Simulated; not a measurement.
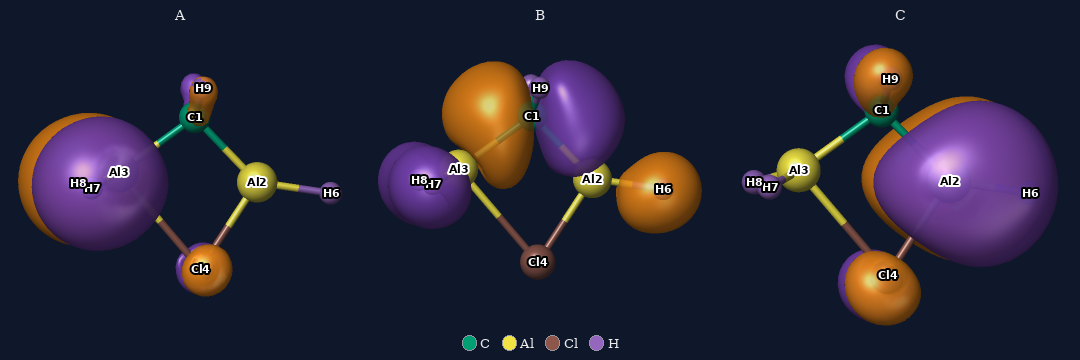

The picture shows: CH$_{5}$Al$_{2}$Cl. Three frontier orbitals at ±0.08 Å⁻³ᐟ² (orange and purple are the two phases), in no order.

Geometry: PBE0-D3(BJ)/def2-SVP.

Computed with isolated molecule in a Gaussian basis; Kohn-Sham density functional theory, functional PBE0.

Input file:

```
crystal:
  periodic: [false, false, false]
  atoms:
    - symbol: C
      position_ang: [0.871152, -0.089937, 0.587002]
    - symbol: Al
      position_ang: [0.391947, -1.034951, -1.004980]
    - symbol: Al
      position_ang: [-0.895699, 0.738122, 0.973824]
    - symbol: Cl
      position_ang: [-1.717318, -0.527220, -1.246975]
    - symbol: H
      position_ang: [1.668563, 0.652644, 0.405906]
    - symbol: H
      position_ang: [0.973830, -1.989949, -2.118694]
    - symbol: H
      position_ang: [-1.839903, 0.023460, 2.038498]
    - symbol: H
      position_ang: [-1.133859, 2.243495, 0.512431]
    - symbol: H
      position_ang: [1.217315, -0.769415, 1.386119]
basis:
  gaussian: {orbitals: def2-TZVPD}
output: {forces: true, orbitals: {seedname: orbitals}}
hamiltonian: {xc: {name: PBE0}}
```

Command:

```sh
dft run input.yaml --threads 1 --pin off --max-ram 2610MiB --events-out events.jsonl --progress --plain --runs-dir runs
```

**Which picture is the HOMO−1, the HOMO and the LUMO?**

A is the HOMO−1 (−7.94 eV). It lies mainly on Al3 (about 35 %), H8 (about 30 %) and H7 (about 30 %). B is the HOMO (−7.53 eV). Its weight (Hirshfeld) is mainly on C1 (about 45 %), Al3 (about 20 %), Al2 (about 15 %), H6 (about 5 %), H8 (about 5 %) and H7 (about 5 %). C is the LUMO (−1.64 eV). It lies mainly on Al2 (about 70 %), Cl4 (about 10 %) and H6 (about 5 %).

**What is the HOMO–LUMO gap?**

5.89 eV between the orbital energies.

Run time: the run behind this (9 atoms in its input) took 7.8 s (wall time) on one thread of Intel Xeon 6975P-C (Granite Rapids). The host was shared with other jobs. The program was a development build.
